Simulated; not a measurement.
# Geometry relaxation of CH8N2Si2 (part 1 of 2)

CH8N2Si2, computed with RKS PBE/6-31G.

It belongs to a series of runs on one base structure; here: end point A relaxed. Figures and captions count atoms from 1; the log counts them from 0 in places.

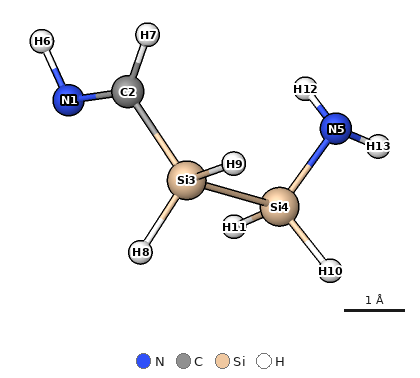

**Figure 1.** The starting structure (ball-and-stick view, seen at a tilt; atoms are numbered from 1 in the order of the input).

Input:
```yaml
crystal:
  periodic: [false, false, false]
  atoms:
    - { symbol: "N", position_ang: [-2.4762, -0.3854, 0.7411] }
    - { symbol: C, position_ang: [-1.4356, 0.0952, 1.2573] }
    - { symbol: Si, position_ang: [0.1403, -0.8379, 1.0639] }
    - { symbol: Si, position_ang: [1.1384, -0.3258, -0.9981] }
    - { symbol: "N", position_ang: [1.2983, 1.3193, -1.3258] }
    - { symbol: H, position_ang: [-3.3031, 0.3131, 0.9405] }
    - { symbol: H, position_ang: [-1.3828, 1.0378, 1.8409] }
    - { symbol: H, position_ang: [0.0337, -2.2966, 1.2247] }
    - { symbol: H, position_ang: [1.1252, -0.398, 2.1919] }
    - { symbol: H, position_ang: [2.4078, -0.9444, -1.1267] }
    - { symbol: H, position_ang: [0.2125, -0.8106, -2.0942] }
    - { symbol: H, position_ang: [0.424, 1.7519, -1.5524] }
    - { symbol: H, position_ang: [1.8381, 1.4468, -2.1482] }
basis:
  gaussian: { orbitals: "6-31G" }
hamiltonian:
  xc: pbe
relax:
  f_tol: 0.015
  max_steps: 40
```

Machine: 1 thread of Intel Xeon @ 2.50GHz (Skylake/Cascade Lake), 189 GiB of memory available, shared host.

Launched with:
```bash
dft run input.yaml --threads 1 --pin off --max-ram 2048MiB --backend cpu --events-out ev --progress --plain --runs-dir out
```

The program's output:
```
The last accepted step is kept in [file] (removed where the run ends without a failure and the disk answers)
Engine: dft, x86_64-unknown-linux-gnu
Functional definition: PBE
  parameter kappa = 0.804
  parameter beta = 0.06672455060314922
  exchange = pbe_x(kappa = kappa, mu = beta*pi^2/3)
  correlation = pbe_c(beta = beta)
989 factors; integrals over basis functions are off by at most 2.0e-4 eV
mean field evaluation 1: about -19871.9115 eV, gradient 7.5e1 eV
mean field evaluation 2: about -19830.3124 eV, gradient 1.4e2 eV
mean field evaluation 4: about -19883.0780 eV, gradient 1.9e1 eV
mean field evaluation 8: about -19883.9522 eV, gradient 2.3e-1 eV
mean field evaluation 16: about -19883.9394 eV, gradient 2.7e-5 eV
mean field -19883.93942966 eV, -730.7212962219 hartree, gradient 2.7e-5 eV, S^2 0.000000; 0 other end points of the search recorded, 0 dependent functions left out
the calculation of the forces begins
reference -19883.93946765 eV, -730.7212976178 hartree; 28, 28 occupied and 41, 41 virtual orbitals, 989 factors
relax step   1: F+E_penalty+E_count = -19883.93942966 eV  Δ(F+E_penalty+E_count) = +0.000e0 eV  max|allowed force component| = 4.094e0 eV/Å  Δτ_max = 0.0000 Å  (26 SCF iters, accepted)
these checks for a lower state are left out or cut short: starts, cluster_reference, orbital_swaps, neighbouring_geometries, increment
989 factors; integrals over basis functions are off by at most 2.0e-4 eV
mean field -19884.69107517 eV, -730.7489186849 hartree, gradient 1.1e-5 eV, S^2 0.000000; 0 other end points of the search recorded, 0 dependent functions left out
the calculation of the forces begins
reference -19884.69111372 eV, -730.7489201015 hartree; 28, 28 occupied and 41, 41 virtual orbitals, 989 factors
relax step   2: F+E_penalty+E_count = -19884.69107517 eV  Δ(F+E_penalty+E_count) = -7.516e-1 eV  max|allowed force component| = 1.379e0 eV/Å  Δτ_max = 0.1965 Å  (28 SCF iters, accepted)
these checks for a lower state are left out or cut short: starts, cluster_reference, orbital_swaps, neighbouring_geometries, increment
989 factors; integrals over basis functions are off by at most 2.0e-4 eV
mean field -19884.67681745 eV, -730.7483947233 hartree, gradient 1.8e-5 eV, S^2 0.000000; 0 other end points of the search recorded, 0 dependent functions left out
the calculation of the forces begins
reference -19884.67685668 eV, -730.7483961650 hartree; 28, 28 occupied and 41, 41 virtual orbitals, 989 factors
relax step   3: F+E_penalty+E_count = -19884.67681745 eV  Δ(F+E_penalty+E_count) = +1.426e-2 eV  max|allowed force component| = 1.600e0 eV/Å  Δτ_max = 0.1933 Å  (29 SCF iters, rejected (line search))
these checks for a lower state are left out or cut short: starts, cluster_reference, orbital_swaps, neighbouring_geometries, increment
989 factors; integrals over basis functions are off by at most 2.0e-4 eV
mean field evaluation 32: about -19884.7902 eV, gradient 4.1e0 eV
mean field -19884.85685167 eV, -730.7550108587 hartree, gradient 1.1e-5 eV, S^2 0.000000; 0 other end points of the search recorded, 0 dependent functions left out
the calculation of the forces begins
reference -19884.85689067 eV, -730.7550122919 hartree; 28, 28 occupied and 41, 41 virtual orbitals, 989 factors
relax step   4: F+E_penalty+E_count = -19884.85685167 eV  Δ(F+E_penalty+E_count) = -1.658e-1 eV  max|allowed force component| = 7.395e-1 eV/Å  Δτ_max = 0.0943 Å  (27 SCF iters, accepted)
these checks for a lower state are left out or cut short: starts, cluster_reference, orbital_swaps, neighbouring_geometries, increment
989 factors; integrals over basis functions are off by at most 2.0e-4 eV
mean field -19884.90432154 eV, -730.7567553442 hartree, gradient 8.5e-5 eV, S^2 0.000000; 0 other end points of the search recorded, 0 dependent functions left out
the calculation of the forces begins
reference -19884.90436077 eV, -730.7567567860 hartree; 28, 28 occupied and 41, 41 virtual orbitals, 989 factors
relax step   5: F+E_penalty+E_count = -19884.90432154 eV  Δ(F+E_penalty+E_count) = -4.747e-2 eV  max|allowed force component| = 3.745e-1 eV/Å  Δτ_max = 0.0999 Å  (24 SCF iters, accepted)
these checks for a lower state are left out or cut short: starts, cluster_reference, orbital_swaps, neighbouring_geometries, increment
989 factors; integrals over basis functions are off by at most 2.0e-4 eV
mean field -19884.92392676 eV, -730.7574758230 hartree, gradient 1.4e-5 eV, S^2 0.000000; 0 other end points of the search recorded, 0 dependent functions left out
the calculation of the forces begins
reference -19884.92396621 eV, -730.7574772728 hartree; 28, 28 occupied and 41, 41 virtual orbitals, 989 factors
relax step   6: F+E_penalty+E_count = -19884.92392676 eV  Δ(F+E_penalty+E_count) = -1.961e-2 eV  max|allowed force component| = 1.373e-1 eV/Å  Δτ_max = 0.1500 Å  (27 SCF iters, accepted)
these checks for a lower state are left out or cut short: starts, cluster_reference, orbital_swaps, neighbouring_geometries, increment
989 factors; integrals over basis functions are off by at most 2.0e-4 eV
mean field -19884.93201735 eV, -730.7577731465 hartree, gradient 2.1e-5 eV, S^2 0.000000; 0 other end points of the search recorded, 0 dependent functions left out
the calculation of the forces begins
reference -19884.93205679 eV, -730.7577745960 hartree; 28, 28 occupied and 41, 41 virtual orbitals, 989 factors
relax step   7: F+E_penalty+E_count = -19884.93201735 eV  Δ(F+E_penalty+E_count) = -8.091e-3 eV  max|allowed force component| = 1.022e-1 eV/Å  Δτ_max = 0.0966 Å  (27 SCF iters, accepted)
these checks for a lower state are left out or cut short: starts, cluster_reference, orbital_swaps, neighbouring_geometries, increment
989 factors; integrals over basis functions are off by at most 2.0e-4 eV
mean field -19884.93471605 eV, -730.7578723219 hartree, gradient 7.2e-5 eV, S^2 0.000000; 0 other end points of the search recorded, 0 dependent functions left out
the calculation of the forces begins
reference -19884.93475548 eV, -730.7578737711 hartree; 28, 28 occupied and 41, 41 virtual orbitals, 989 factors
relax step   8: F+E_penalty+E_count = -19884.93471605 eV  Δ(F+E_penalty+E_count) = -2.699e-3 eV  max|allowed force component| = 2.727e-2 eV/Å  Δτ_max = 0.0640 Å  (24 SCF iters, accepted)
these checks for a lower state are left out or cut short: starts, cluster_reference, orbital_swaps, neighbouring_geometries, increment
989 factors; integrals over basis functions are off by at most 2.0e-4 eV
mean field evaluation 64: about -19884.9476 eV, gradient 1.6e-3 eV
mean field -19884.93514773 eV, -730.7578881860 hartree, gradient 6.8e-5 eV, S^2 0.000000; 0 other end points of the search recorded, 0 dependent functions left out
the calculation of the forces begins
reference -19884.93518717 eV, -730.7578896352 hartree; 28, 28 occupied and 41, 41 virtual orbitals, 989 factors
relax step   9: F+E_penalty+E_count = -19884.93514773 eV  Δ(F+E_penalty+E_count) = -4.317e-4 eV  max|allowed force component| = 6.276e-3 eV/Å  Δτ_max = 0.0158 Å  (25 SCF iters, accepted)
these checks for a lower state are left out or cut short: starts, cluster_reference, orbital_swaps, neighbouring_geometries, increment
989 factors; integrals over basis functions are off by at most 2.0e-4 eV
mean field -19884.93525183 eV, -730.7578920117 hartree, gradient 6.8e-5 eV, S^2 0.000000; 0 other end points of the search recorded, 0 dependent functions left out
the calculation of the forces begins
reference -19884.93529129 eV, -730.7578934617 hartree; 28, 28 occupied and 41, 41 virtual orbitals, 989 factors
relax step  10: F+E_penalty+E_count = -19884.93525183 eV  Δ(F+E_penalty+E_count) = -1.041e-4 eV  max|allowed force component| = 6.089e-2 eV/Å  Δτ_max = 0.0287 Å  (25 SCF iters, accepted)
these checks for a lower state are left out or cut short: starts, cluster_reference, orbital_swaps, neighbouring_geometries, increment
989 factors; integrals over basis functions are off by at most 2.0e-4 eV
mean field -19884.93538599 eV, -730.7578969417 hartree, gradient 7.7e-6 eV, S^2 0.000000; 0 other end points of the search recorded, 0 dependent functions left out
the calculation of the forces begins
reference -19884.93542545 eV, -730.7578983919 hartree; 28, 28 occupied and 41, 41 virtual orbitals, 989 factors
relax step  11: F+E_penalty+E_count = -19884.93538599 eV  Δ(F+E_penalty+E_count) = -1.342e-4 eV  max|allowed force component| = 1.228e-2 eV/Å  Δτ_max = 0.0073 Å  (23 SCF iters, accepted)
989 factors; integrals over basis functions are off by at most 2.0e-4 eV
mean field evaluation 96: about -19884.9354 eV, gradient 4.5e-5 eV
```

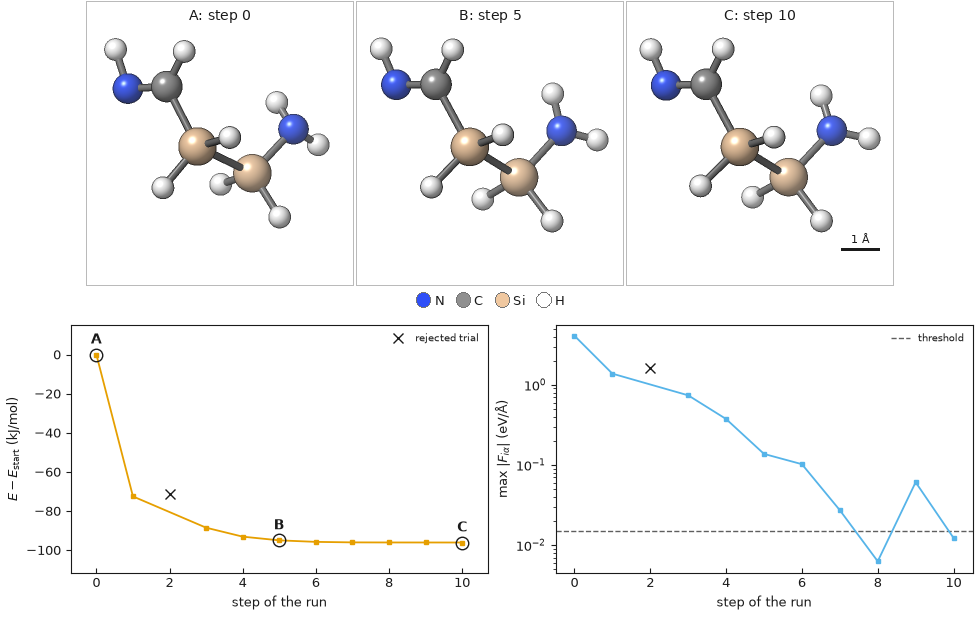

**Figure 2.** Frames of the relaxation (ball-and-stick view, seen at a tilt) above the curves, on which the letters mark them (the first geometry is step 0 here and step 1 in the log).

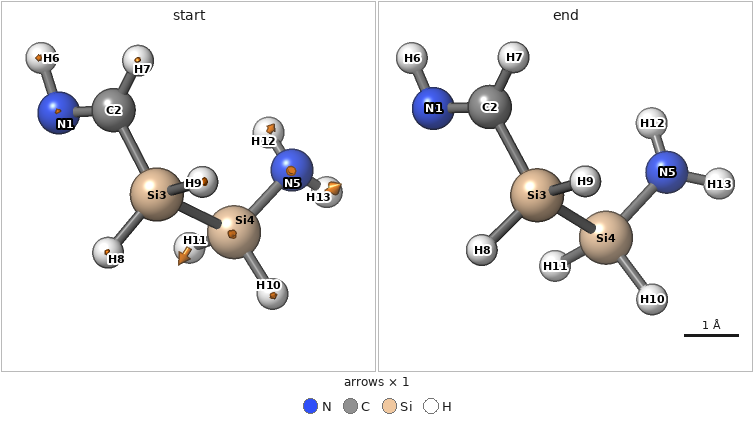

**Figure 3.** Before (left) and after (right) the relaxation, at one scale (ball-and-stick view, seen at a tilt). The orange arrows give the displacements, at true length. Over 10 geometry steps the energy falls by 96.1 kJ/mol. Largest force component: 4.1 eV/Å at the start, 0.012 eV/Å at the end. The line search rejected the trial step at point 2 (counted from 0) and went back. H13 moves most after the best rigid fit: 0.44 Å. Largest moves by element: H 0.44 Å, N 0.20 Å, Si 0.20 Å, C 0.07 Å. Among the contacts that change: Si4–H10 1.418 → 1.517 Å, Si4–N5 1.685 → 1.781 Å, C2–Si3 1.842 → 1.930 Å, N1–H6 1.101 → 1.045 Å. Among the angles that change: Si4–N5–H13 109.8° → 121.5°, H12–N5–H13 103.4° → 114.8°, Si4–N5–H12 112.5° → 123.4°. (Atoms are counted from 1 in the order of the input.)

```
mean field -19884.93538599 eV, -730.7578969417 hartree, gradient 7.7e-6 eV, S^2 0.000000; 1 other end points of the search recorded, 0 dependent functions left out
the calculation of the forces begins
reference -19884.93542545 eV, -730.7578983919 hartree; 28, 28 occupied and 41, 41 virtual orbitals, 989 factors
Total energy: -19884.93542545 eV, -730.7578983919 hartree
Atom 0 at    -2.553298    -0.343658     0.779736 Å, force     0.008074    -0.001205    -0.000258 eV/Å
Atom 1 at    -1.466239     0.130576     1.309602 Å, force    -0.010568     0.010313    -0.001494 eV/Å
Atom 2 at     0.197149    -0.812323     1.044952 Å, force    -0.005026    -0.002675     0.010984 eV/Å
Atom 3 at     1.067673    -0.439191    -1.141428 Å, force    -0.006919     0.005345    -0.008051 eV/Å
Atom 4 at     1.223240     1.295123    -1.513811 Å, force     0.012283     0.003331    -0.007014 eV/Å
Atom 5 at    -3.396472     0.241728     0.976972 Å, force    -0.000531    -0.002838     0.000013 eV/Å
Atom 6 at    -1.422504     1.067618     1.907657 Å, force     0.004066    -0.009119    -0.000872 eV/Å
Atom 7 at    -0.033785    -2.292672     1.273598 Å, force     0.001872     0.008858    -0.003465 eV/Å
Atom 8 at     1.181565    -0.309736     2.088117 Å, force     0.001674    -0.002604    -0.002899 eV/Å
Atom 9 at     2.478448    -0.990994    -1.224240 Å, force     0.004740    -0.004301     0.001605 eV/Å
Atom 10 at     0.210231    -1.212309    -2.136773 Å, force    -0.001807     0.000694     0.005004 eV/Å
Atom 11 at     0.447445     1.947613    -1.471865 Å, force    -0.004778    -0.004544     0.002263 eV/Å
```

The PBE/6-31G relaxation behind this (13 atoms in its input) took 1.9 min of wall time on one thread of Intel Xeon at 2.5 GHz (Skylake/Cascade Lake). The machine was shared with other jobs. The program was a development build.
